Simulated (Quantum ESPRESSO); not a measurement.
# Zr₂CO₂: electron bands

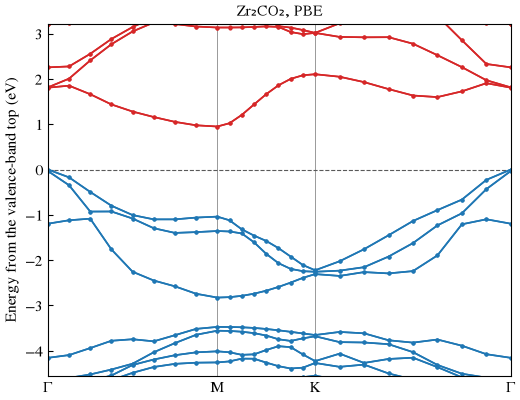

A single layer of Zr₂CO₂ with a hexagonal cell, 4.6 Å from its lowest to its highest nuclei, a = 3.307 Å in the plane. These bands were taken from a PBE calculation with spin–orbit coupling by Quantum ESPRESSO (a plane-wave cutoff of 1007 eV). Dots are the computed points. Zero is the top of the valence band.

Along this path the valence-band top lies at Γ and the conduction-band bottom at M. That makes an indirect gap of 0.95 eV. Vertical transitions start at 1.81 eV, at Γ. The top valence bands (3 of them) reach down to −2.8 eV. Gaps from PBE tend to fall short of measured ones, often by a third or more.

Measured cost of this study's runs, whether or not they are used above (Quantum ESPRESSO's pw.x, PBE, spin-orbit, Zr2CO2, 5 atoms, cutoff 74 Ry), all on 8 MPI ranks of Arm Neoverse V1, shared host:

| run | k-mesh | wall time |
| --- | --- | --- |
| SCF | 12×12×1 | 2.8 min |
| bands at fixed density | – | 45 s |

Each time is that of one step. Some steps read the files of earlier runs, which need not all be listed here.

[This study's Quantum ESPRESSO runs used version 7.5.]
